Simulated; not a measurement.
# Ca on W(110): the work function

The potential energy of an electron, averaged over planes parallel to the surface, for a clean slab of W(110) and one with Ca on its upper face (PBE). Zero is each slab's Fermi level.

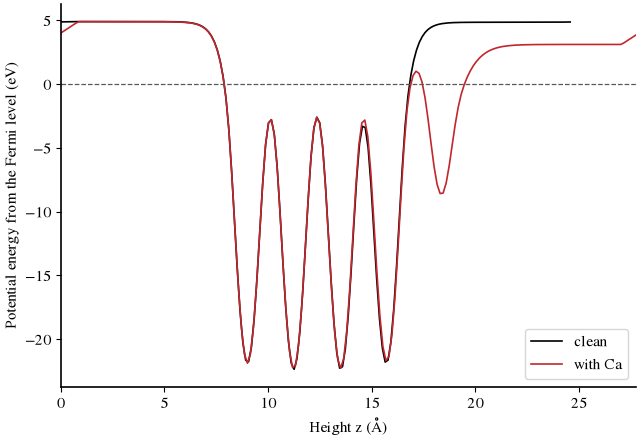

There is one Ca atom to 14.1 Å² of surface. Ca lowers the work function of the covered face from 4.84 to 3.10 eV; the bare lower face of the same slab stays at 4.88 eV. A drop means that the layer carries a dipole with its positive end outwards, of 0.14 e Å for each adsorbate. The slopes at the cell's edges are the counter-step of the dipole correction.

Values given without a source come from calculations.

Wall times of the underlying runs (PBE, cutoff 420 eV), all on 4 threads of Arm Neoverse N1, shared host:

| run | formula | atoms | k-mesh | wall time |
| --- | --- | --- | --- | --- |
| relaxation of atoms | W | 4 | 12×12×1 | 66 s |
| relaxation of atoms and DOS | CaW8 | 18 | 6×6×1 | 11 min |
